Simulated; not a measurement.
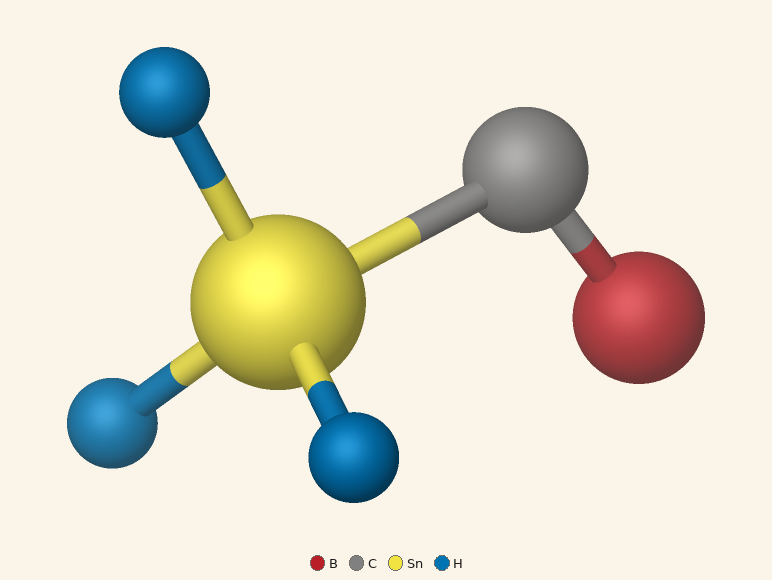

The computed structure is the end point of a PBE0-D4/def2-TZVP optimisation. No frequency run is at hand to confirm it as a minimum. Level of theory: RKS PBE0-D4/def2-TZVPP, core potentials on Sn.

Estimate the HOMO–LUMO gap.

Answer. 2.05 eV.

Estimate the HOMO energy (Kohn–Sham orbital).

Answer. −7.18 eV.

The PBE0-D4/def2-TZVPP run behind this (6 atoms in its input) took 2.5 s of wall time on 2 threads of Arm Neoverse V2. The host was shared with other jobs. The program was a development build.
